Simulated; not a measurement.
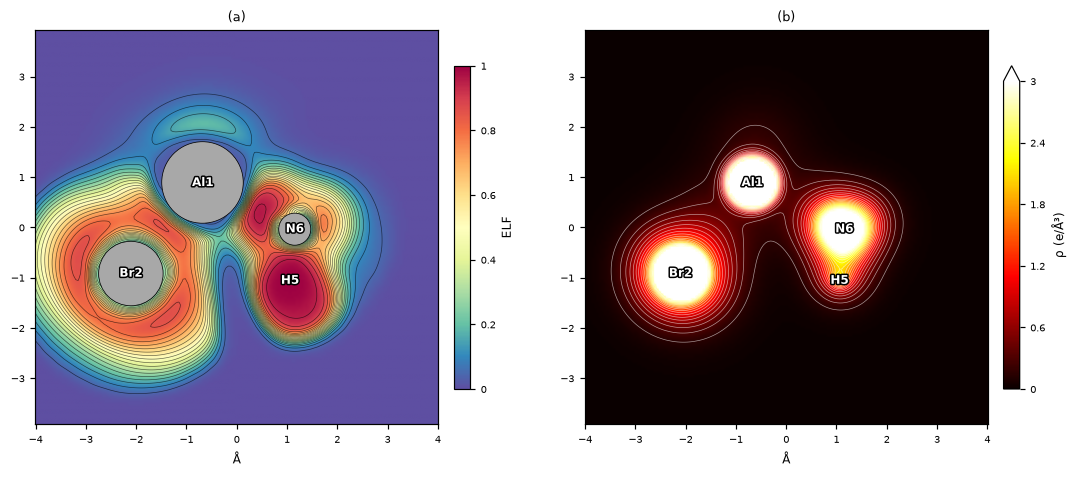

AlBrCl2H3N. (a) ELF; (b) total electron density on the plane of atoms Br2, Al1 and N6. Grey discs cover the atomic cores in the ELF map.

Method: RKS revPBE/def2-SVP.

The calculation's input:

```
crystal:
  periodic: [false, false, false]
  atoms:
    - { symbol: Al, position_ang: [-0.825922, -0.773754, -0.19335] }
    - { symbol: Br, position_ang: [1.17536, 1.825945, -1.928639] }
    - { symbol: Cl, position_ang: [-0.176811, -2.468417, -1.264388] }
    - { symbol: Cl, position_ang: [-2.73868, 0.063517, -0.470038] }
    - { symbol: H, position_ang: [1.160754, 1.332978, -0.5271] }
    - { symbol: "N", position_ang: [0.304621, -0.051074, 1.11507] }
    - { symbol: H, position_ang: [1.130726, -0.551286, 1.457634] }
    - { symbol: H, position_ang: [-0.030149, 0.622192, 1.810811] }
basis:
  gaussian: { orbitals: def2-SVP }
hamiltonian:
  xc: revpbe
relax:
  f_tol: 0.03
  max_steps: 50
output:
  orbitals: {}
```

Command:

```sh
dft run input.yaml --threads 2 --pin off --max-ram 3072MiB --backend cpu --events-out ev --progress --plain --runs-dir out
```

The fields are those of the relaxed geometry.

Question: Interpret the plot.

Answer:
- Atoms in the plane: Al, Br, H and N.
- Al–N (2.06 Å): ρ at the midpoint is about 0.49 e/Å³; the ELF peaks at about 0.95 in the valence shell of N, 0.8 Å from its nucleus, and is about 0.80 at the midpoint.
- Al–Br (2.30 Å): the density is about 0.6 e/Å³ at the midpoint; the ELF peaks at about 0.85 in the valence shell of Br, 1.1 Å from its nucleus, and is about 0.85 at the midpoint.
- N–H (1.03 Å): the density is about 2.8 e/Å³ at the midpoint; the ELF climbs to about 1 towards the hydrogen, as it does in any bond to H; a covalent bond by its length.
- The ELF also peaks beside Br2, away from the bonds: lone-pair regions.

Timing: the revPBE/def2-SVP relaxation behind this (8 atoms in its input) took 37 s (wall time) on 2 threads of Intel Xeon Platinum 8375C (Ice Lake), with a peak memory of 0.2 GiB. The host was shared with other jobs. The program was a development build.
